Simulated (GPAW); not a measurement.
# 1T-IrSe2 monolayer: work function by functional and basis

Aim: the work function of both faces of 1T-IrSe2 monolayer, and its spread over functionals and bases.

Method: GPAW, PAW setups; layer in a repeated cell with vacuum, relaxation of atoms and in-plane cell, in the first sound run; inputs show where later runs differ, in GPAW 26.7.0.

**1. The starting structure**

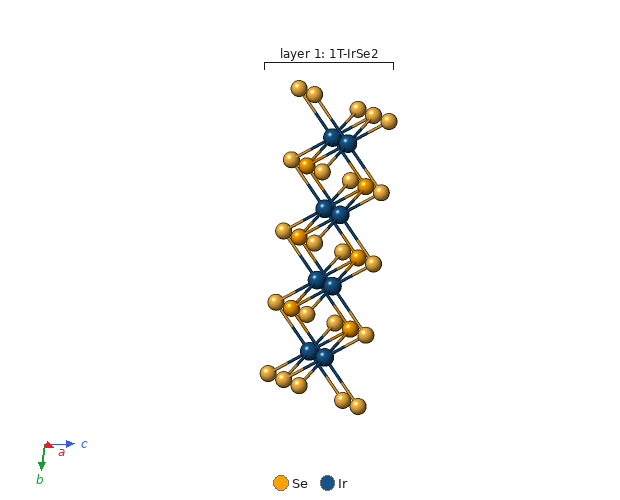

The cell as given, from the side, with the c axis across the page (selenium orange, iridium blue). 1×3×1 cells are drawn. Some periodic images of atoms are drawn too.

The cell holds 3 atoms: 2 Se and 1 Ir. Its edges and angles: a = 3.560 Å, b = 3.560 Å, c = 18.807 Å, α = 90.0°, β = 90.0°, γ = 120.0°. Vacuum lies along c.

**2. Relaxing the atoms**

Forces are removed first; all later runs use this geometry.

Contents of run.py:

```python
import json
import numpy as np
from ase import Atoms
from ase.filters import FrechetCellFilter
from ase.optimize import BFGS
from gpaw import GPAW, PW

slab = Atoms(
    ['Se', 'Ir', 'Se'],
    positions=[
        [1.78010, 1.02774, 8.00000],
        [0.00000, 0.00000, 9.40360],
        [-0.00000, 2.05549, 10.80720]],
    cell=[[3.56021, 0.0, 0.0], [-1.7801, 3.08323, 0.0], [0.0, 0.0, 18.8072]],
    pbc=[True, True, True])

slab.calc = GPAW(mode=PW(600), xc='PBE', kpts={'size': (9, 9, 1), 'gamma': True},
                 occupations={'name': 'fermi-dirac', 'width': 0.05}, nbands='160%',
                 convergence={'density': 1e-05}, maxiter=200,
                 symmetry={'tolerance': 1e-3}, txt='slab.txt')
result = {}
# The in-plane cell is free; stress needs a cell that repeats along all three vectors
path = []
opt = BFGS(FrechetCellFilter(slab, mask=[1, 1, 0, 0, 0, 1]), maxstep=0.2)
opt.attach(lambda: path.append((slab.get_potential_energy(), slab.positions.tolist(), slab.get_forces().tolist())))
result['relaxed'] = bool(opt.run(fmax=0.02, steps=45))
result['path'] = path
result['cell'] = slab.cell.tolist()
print('in-plane lattice', slab.cell.cellpar().round(4)[[0, 1, 5]])
energy = slab.get_potential_energy()
fermi = slab.calc.get_fermi_level()
v = slab.calc.get_electrostatic_potential().mean((0, 1)) - fermi
n = slab.calc.get_pseudo_density().mean((0, 1))
L = slab.cell[2, 2]
z = np.arange(len(v)) * L / len(v)
low, high = slab.positions[:, 2].min(), slab.positions[:, 2].max()
below, above = np.interp([low - 5.8, high + 5.8], z, v)
slopes = [np.interp(x, z, np.gradient(v, z)) for x in (low - 5.8, high + 5.8)]
eps = np.array([[slab.calc.get_eigenvalues(k, s) for k in range(len(slab.calc.get_ibz_k_points()))]
                for s in range(slab.calc.get_number_of_spins())]) - fermi
top, bottom = eps[eps < 0].max(), eps[eps > 0].min()
dipole = slab.get_dipole_moment()[2]
print(f'energy {energy:.4f} eV, Fermi level {fermi:.4f} eV, dipole {dipole:.5f} e A')
print(f'potential 5.8 A off the faces, from the Fermi level: lower {below:.4f} eV, upper {above:.4f} eV')
print(f'slope of the potential there: lower {slopes[0]:.5f}, upper {slopes[1]:.5f} eV/A')
print(f'nearest levels on the mesh: {top:.4f} and {bottom:.4f} eV')
print('magnetic moment', round(slab.get_magnetic_moment(), 3))
result.update(energy=energy, fermi=fermi, dipole=dipole, below=below, above=above, slopes=slopes, edges=[top, bottom],
              z=z.tolist(), v=v.tolist(), n=n.tolist(), positions=slab.positions.tolist(),
              forces=slab.get_forces(apply_constraint=False).tolist(), moments=slab.get_magnetic_moments().tolist())
json.dump(result, open('result.json', 'w'))
```

On the command line:

```console
> OMP_NUM_THREADS=1 OPENBLAS_NUM_THREADS=1 python run.py
```

What it wrote:

```text
Step          Energy          fmax
BFGS:    0      -16.834823        0.716121
BFGS:    1      -16.848254        0.581935
BFGS:    2      -16.883546        0.470869
BFGS:    3      -16.891443        0.484697
BFGS:    4      -16.916511        0.351911
BFGS:    5      -16.925960        0.168828
BFGS:    6      -16.928585        0.019349
in-plane lattice [  3.7118   3.7118 120.    ]
energy -16.9133 eV, Fermi level -1.8404 eV, dipole 0.00017 e A
potential 5.8 A off the faces, from the Fermi level: lower 5.3733 eV, upper 5.3733 eV
slope of the potential there: lower -0.00003, upper 0.00003 eV/A
nearest levels on the mesh: -0.0555 and 0.0238 eV
magnetic moment 0.0
```

Elapsed: 3.1 min, on 1 thread of Intel Xeon Platinum 8375C at 2.90GHz (Ice Lake), shared host; peak memory 0.33 GiB.

This step gave:

| Item | Value |
| --- | --- |
| dipole along the normal | 1.71e-4 e·Å |
| levels nearest the Fermi level on the mesh | -0.05553, 0.02378 eV from the Fermi level |

Electrostatic potential energy of an electron (without an applied field's), less the Fermi level, planar mean against z:

| z (Å) | electrostatic potential energy of an electron (without an applied field's), less the Fermi level, planar mean (eV) |
| --- | --- |
| 0 | 5.37 |
| 2 | 5.37 |
| 4 | 5.37 |
| 6 | 5.28 |
| 8 | -14.5 |
| 10 | -8.13 |
| 12 | 4.43 |
| 14 | 5.37 |
| 16 | 5.37 |
| 18 | 5.37 |

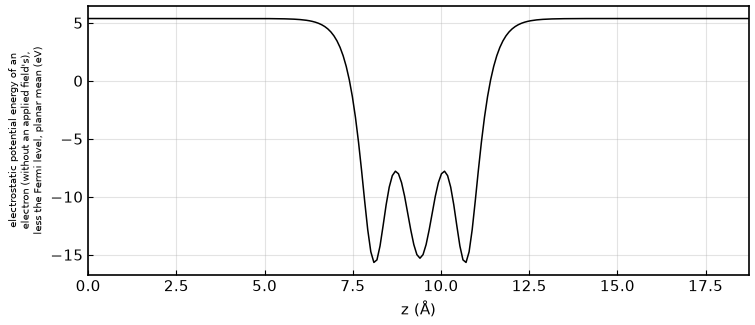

Electrostatic potential energy of an electron (without an applied field's), less the Fermi level, planar mean, plotted against z.

The pseudo valence density, planar mean oscillates, so the rows of the table below give means over windows of 2 Å about each position, cut where the curve ends. Its maxima inside the range that stand out by 2 % of the span (Å: e/Å³): 7.7: 0.308, 9.4: 1.32, 11.1: 0.308. Its minima: 8.0: 0.211, 10.8: 0.211.

Table of pseudo valence density, planar mean by z; means over each step:

| z (Å) | pseudo valence density, planar mean (e/Å³) |
| --- | --- |
| 4 | 4.2e-5 |
| 6 | 0.0140 |
| 8 | 0.335 |
| 10 | 0.685 |
| 12 | 0.0974 |
| 14 | 4.2e-4 |
| 16 | 1.6e-6 |

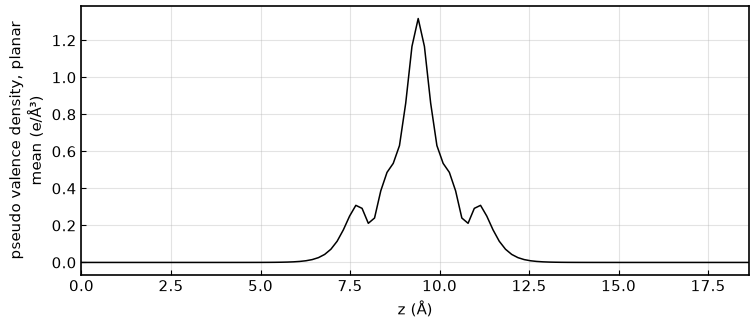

Pseudo valence density, planar mean against z.

The relaxation lowered the energy of the cell by 0.102 eV (energies extrapolated to zero smearing; the optimiser's log prints free energies). The largest force left on a free atom is 0.0073 eV/Å.

**3. The slab's potential**

The work function is the vacuum plateau of the electrostatic potential less the Fermi level; a dipole layer lets the two faces have plateaus of their own.

This step: GPAW, PAW setups; slab in vacuum (GPAW 26.7.0).

The cell differs from the one that the last finished run ended in (c 18.807 → 18.599 Å).

Edit run.py of step 2 so:

```diff
@@ -3,4 +3,2 @@
 from ase import Atoms
-from ase.filters import FrechetCellFilter
-from ase.optimize import BFGS
 from gpaw import GPAW, PW
@@ -10,21 +8,14 @@
     positions=[
-        [1.78010, 1.02774, 8.00000],
-        [0.00000, 0.00000, 9.40360],
-        [-0.00000, 2.05549, 10.80720]],
-    cell=[[3.56021, 0.0, 0.0], [-1.7801, 3.08323, 0.0], [0.0, 0.0, 18.8072]],
-    pbc=[True, True, True])
+        [1.85591, 1.07151, 8.00000],
+        [0.00000, 0.00000, 9.29964],
+        [-0.00000, 2.14303, 10.59927]],
+    cell=[[3.71183, -0.0, 0.0], [-1.85591, 3.21454, 0.0], [0.0, 0.0, 18.5993]],
+    pbc=[True, True, False])
 
-slab.calc = GPAW(mode=PW(600), xc='PBE', kpts={'size': (9, 9, 1), 'gamma': True},
+slab.calc = GPAW(mode=PW(400), xc='PBE', kpts={'size': (9, 9, 1), 'gamma': True},
                  occupations={'name': 'fermi-dirac', 'width': 0.05}, nbands='160%',
                  convergence={'density': 1e-05}, maxiter=200,
+                 poissonsolver={'dipolelayer': 'xy'},
                  symmetry={'tolerance': 1e-3}, txt='slab.txt')
 result = {}
-# The in-plane cell is free; stress needs a cell that repeats along all three vectors
-path = []
-opt = BFGS(FrechetCellFilter(slab, mask=[1, 1, 0, 0, 0, 1]), maxstep=0.2)
-opt.attach(lambda: path.append((slab.get_potential_energy(), slab.positions.tolist(), slab.get_forces().tolist())))
-result['relaxed'] = bool(opt.run(fmax=0.02, steps=45))
-result['path'] = path
-result['cell'] = slab.cell.tolist()
-print('in-plane lattice', slab.cell.cellpar().round(4)[[0, 1, 5]])
 energy = slab.get_potential_energy()
```

What it wrote:

```text
energy -16.8513 eV, Fermi level -1.8019 eV, dipole -0.00014 e A
potential 5.8 A off the faces, from the Fermi level: lower 5.3724 eV, upper 5.3769 eV
slope of the potential there: lower -0.00004, upper 0.00003 eV/A
nearest levels on the mesh: -0.0555 and 0.0238 eV
magnetic moment 0.0
```

Run time: 18 s. Hardware: 1 thread; peak memory 0.2 GiB.

This step gave:

| Quantity | Value |
| --- | --- |
| dipole along the normal | -1.37e-4 e·Å |
| levels nearest the Fermi level on the mesh | -0.05553, 0.02382 eV from the Fermi level |
| upper work function | 5.377 eV |
| lower work function | 5.372 eV |

Electrostatic potential energy of an electron (without an applied field's), less the Fermi level, planar mean against z:

| z (Å) | electrostatic potential energy of an electron (without an applied field's), less the Fermi level, planar mean (eV) |
| --- | --- |
| 0 | 5.37 |
| 2 | 5.37 |
| 4 | 5.37 |
| 6 | 5.25 |
| 8 | -15.5 |
| 10 | -7.87 |
| 12 | 4.68 |
| 14 | 5.37 |
| 16 | 5.38 |
| 18 | 5.38 |

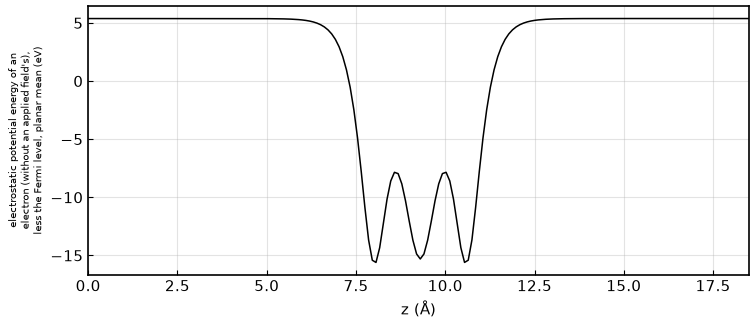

Electrostatic potential energy of an electron (without an applied field's), less the Fermi level, planar mean against z.

The pseudo valence density, planar mean oscillates, so the rows of the table below give means over windows of 2 Å about each position, cut where the curve ends. Its maxima inside the range that stand out by 2 % of the span (Å: e/Å³): 7.6: 0.313, 9.3: 1.32, 11.0: 0.313. Its minima: 8.1: 0.227, 10.5: 0.227.

Table of pseudo valence density, planar mean by z; means over each step:

| z (Å) | pseudo valence density, planar mean (e/Å³) |
| --- | --- |
| 4 | 5.8e-5 |
| 6 | 0.0189 |
| 8 | 0.378 |
| 10 | 0.652 |
| 12 | 0.0823 |
| 14 | 3.1e-4 |
| 16 | 0 |

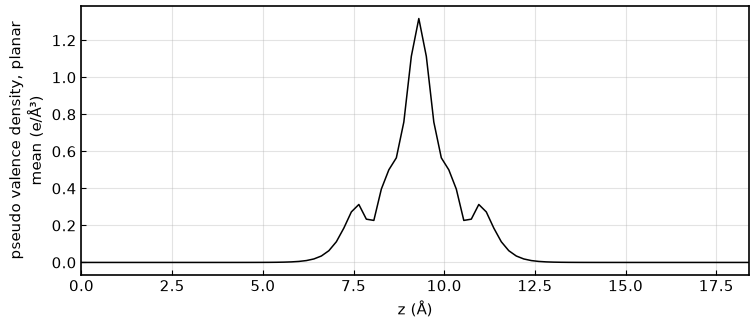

Pseudo valence density, planar mean against z.

The potential is flat to 3.6e-5 eV/Å where it is read, so the vacuum is wide enough.

**4. Self-consistent run: xc = "RPBE"**

The same geometry under RPBE, to see how far the functional moves the levels against the vacuum.

Edit run.py of step 3 so:

```diff
@@ -14,3 +14,3 @@
 
-slab.calc = GPAW(mode=PW(400), xc='PBE', kpts={'size': (9, 9, 1), 'gamma': True},
+slab.calc = GPAW(mode=PW(400), xc='RPBE', kpts={'size': (9, 9, 1), 'gamma': True},
                  occupations={'name': 'fermi-dirac', 'width': 0.05}, nbands='160%',
```

What it wrote:

```text
energy -15.6795 eV, Fermi level -1.7182 eV, dipole -0.00014 e A
potential 5.8 A off the faces, from the Fermi level: lower 5.2900 eV, upper 5.2944 eV
slope of the potential there: lower -0.00004, upper 0.00004 eV/A
nearest levels on the mesh: -0.0568 and 0.0259 eV
magnetic moment 0.0
```

Run time: 19 s. Hardware: 1 thread; peak memory 0.2 GiB.

Numbers from this step:

```
levels nearest the Fermi level on the mesh : -0.05678, 0.02588 eV from the Fermi level
upper work function                        : 5.294 eV
lower work function                        : 5.290 eV
```

The electrostatic potential energy of an electron (without an applied field's), less the Fermi level, planar mean by z:

| z (Å) | electrostatic potential energy of an electron (without an applied field's), less the Fermi level, planar mean (eV) |
| --- | --- |
| 0 | 5.29 |
| 2 | 5.29 |
| 4 | 5.29 |
| 6 | 5.16 |
| 8 | -15.6 |
| 10 | -7.96 |
| 12 | 4.59 |
| 14 | 5.29 |
| 16 | 5.29 |
| 18 | 5.29 |

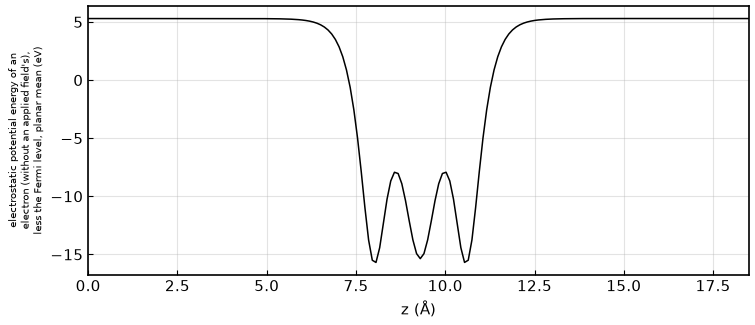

Electrostatic potential energy of an electron (without an applied field's), less the Fermi level, planar mean against z.

The pseudo valence density, planar mean oscillates, so the rows of the table below give means over windows of 1 Å about each position, cut where the curve ends. Its maxima inside the range that stand out by 2 % of the span (Å: e/Å³): 7.6: 0.313, 9.3: 1.32, 11.0: 0.313. Its minima: 8.1: 0.227, 10.5: 0.227.

The pseudo valence density, planar mean by z; means over each step:

| z (Å) | pseudo valence density, planar mean (e/Å³) |
| --- | --- |
| 4 | 3.0e-5 |
| 5 | 4.8e-4 |
| 6 | 0.00852 |
| 7 | 0.127 |
| 8 | 0.318 |
| 9 | 0.921 |
| 10 | 0.592 |
| 11 | 0.244 |
| 12 | 0.0484 |
| 13 | 0.00263 |
| 14 | 1.6e-4 |
| 15 | 9.9e-6 |

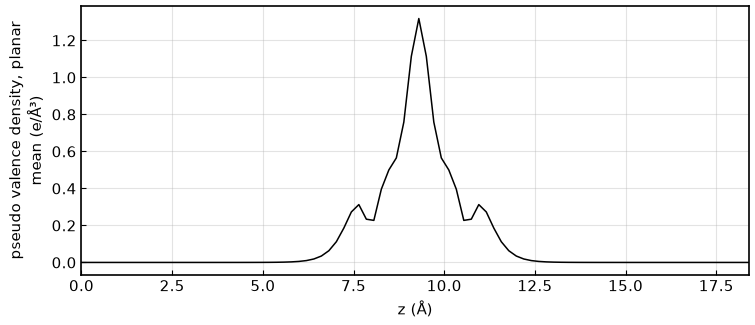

Pseudo valence density, planar mean, plotted against z.

Force by atom:

| atom | x (eV/Å) | y (eV/Å) | z (eV/Å) | size |
| --- | --- | --- | --- | --- |
| Se1 | 0.000 | 0.000 | -0.212 | 0.212 |
| Ir2 | 0.000 | 0.000 | 0.000 | 0.000 |
| Se3 | 0.000 | 0.000 | 0.212 | 0.212 |

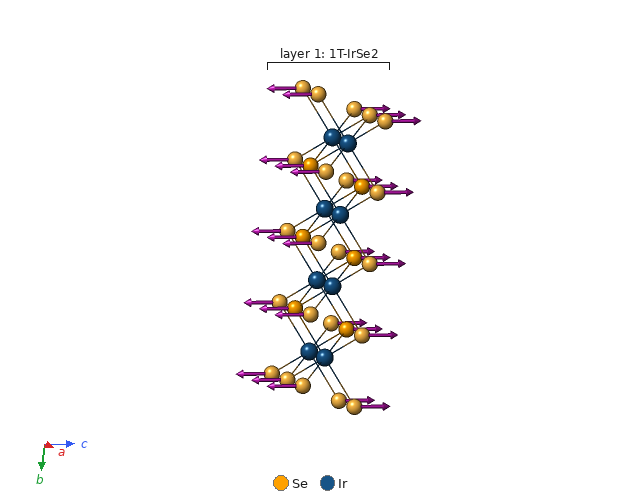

Force as arrows, the longest 0.212 eV/Å. 1×3×1 cells are drawn. Some periodic images of atoms are drawn too.

The upper face's work function is 5.294 eV, against 5.377 eV in the first plane-wave PBE run at this geometry.

**5. Self-consistent run: xc = "LDA"**

The same geometry under LDA, to see how far the functional moves the levels against the vacuum.

Edit run.py of step 4 so:

```diff
@@ -14,3 +14,3 @@
 
-slab.calc = GPAW(mode=PW(400), xc='RPBE', kpts={'size': (9, 9, 1), 'gamma': True},
+slab.calc = GPAW(mode=PW(400), xc='LDA', kpts={'size': (9, 9, 1), 'gamma': True},
                  occupations={'name': 'fermi-dirac', 'width': 0.05}, nbands='160%',
```

What it wrote:

```text
energy -19.3600 eV, Fermi level -2.0476 eV, dipole -0.00013 e A
potential 5.8 A off the faces, from the Fermi level: lower 5.6017 eV, upper 5.6061 eV
slope of the potential there: lower -0.00003, upper 0.00003 eV/A
nearest levels on the mesh: -0.0544 and 0.0195 eV
magnetic moment 0.0
```

Run time: 16 s. Hardware: 1 thread; peak memory 0.19 GiB.

This step gave:

* dipole along the normal: -1.35e-4 e·Å
* levels nearest the Fermi level on the mesh: -0.05438, 0.01948 eV from the Fermi level
* upper work function: 5.606 eV
* lower work function: 5.602 eV

The upper face's work function is 5.606 eV, against 5.377 eV in the first plane-wave PBE run at this geometry.

**6. OptPBE vdW: xc = "optPBE-vdW"**

The same geometry under optPBE-vdW, to see how far the functional moves the levels against the vacuum (the van der Waals functionals take revPBE setups).

Edit run.py of step 5 so:

```diff
@@ -14,3 +14,3 @@
 
-slab.calc = GPAW(mode=PW(400), xc='LDA', kpts={'size': (9, 9, 1), 'gamma': True},
+slab.calc = GPAW(mode=PW(400), xc='optPBE-vdW', kpts={'size': (9, 9, 1), 'gamma': True},
                  occupations={'name': 'fermi-dirac', 'width': 0.05}, nbands='160%',
```

What it wrote:

```text
energy -56.6277 eV, Fermi level -1.9874 eV, dipole -0.00014 e A
potential 5.8 A off the faces, from the Fermi level: lower 5.6155 eV, upper 5.6199 eV
slope of the potential there: lower -0.00004, upper 0.00004 eV/A
nearest levels on the mesh: -0.0473 and 0.0261 eV
magnetic moment 0.0
```

Run time: 27 s. Hardware: 1 thread; peak memory 0.35 GiB.

Numbers from this step:

```yaml
dipole_along_the_normal: -1.37e-4 e·Å
levels_nearest_the_fermi_level_on_the_mesh: -0.04731, 0.02613 eV from the Fermi level
upper_work_function: 5.620 eV
lower_work_function: 5.615 eV
```

The upper face's work function is 5.620 eV, against 5.377 eV in the first plane-wave PBE run at this geometry.

**7. Self-consistent run: xc = "vdW-DF2"**

The same geometry under vdW-DF2, to see how far the functional moves the levels against the vacuum (the van der Waals functionals take revPBE setups).

Edit run.py of step 6 so:

```diff
@@ -14,3 +14,3 @@
 
-slab.calc = GPAW(mode=PW(400), xc='optPBE-vdW', kpts={'size': (9, 9, 1), 'gamma': True},
+slab.calc = GPAW(mode=PW(400), xc='vdW-DF2', kpts={'size': (9, 9, 1), 'gamma': True},
                  occupations={'name': 'fermi-dirac', 'width': 0.05}, nbands='160%',
```

What it wrote:

```text
energy -304.2661 eV, Fermi level -2.0630 eV, dipole -0.00014 e A
potential 5.8 A off the faces, from the Fermi level: lower 5.7656 eV, upper 5.7701 eV
slope of the potential there: lower -0.00015, upper 0.00015 eV/A
nearest levels on the mesh: -0.0392 and 0.0252 eV
magnetic moment 0.0
```

Run time: 28 s. Hardware: 1 thread; peak memory 0.35 GiB.

This step gave:

* levels nearest the Fermi level on the mesh: -0.03918, 0.02524 eV from the Fermi level
* upper work function: 5.770 eV
* lower work function: 5.766 eV

Electrostatic potential energy of an electron (without an applied field's), less the Fermi level, planar mean against z:

| z (Å) | electrostatic potential energy of an electron (without an applied field's), less the Fermi level, planar mean (eV) |
| --- | --- |
| 0 | 5.77 |
| 2 | 5.77 |
| 4 | 5.76 |
| 6 | 5.61 |
| 8 | -15.6 |
| 10 | -8.05 |
| 12 | 4.96 |
| 14 | 5.76 |
| 16 | 5.77 |
| 18 | 5.77 |

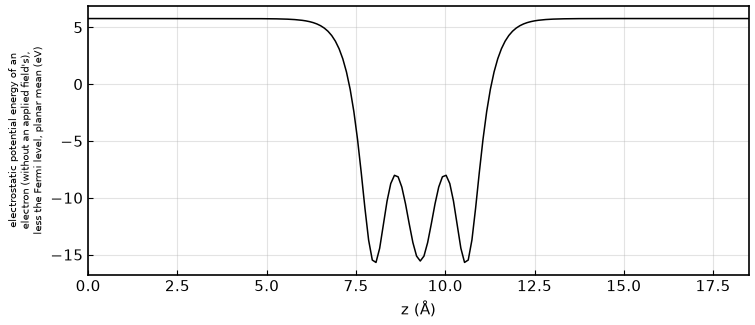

Electrostatic potential energy of an electron (without an applied field's), less the Fermi level, planar mean, plotted against z.

The upper face's work function is 5.770 eV, against 5.377 eV in the first plane-wave PBE run at this geometry.

(Continued in part 2 of 2.)

[Logs are printed without paths, hosts, clocks, repeated set-up lines and the standing remarks that a program may print on its own settings, such as how far it seeks lower states.]

[Hosts, paths, dates, database ids (printed as entryN), source tags and the programs' standing remarks are cut or masked in the printed files.]
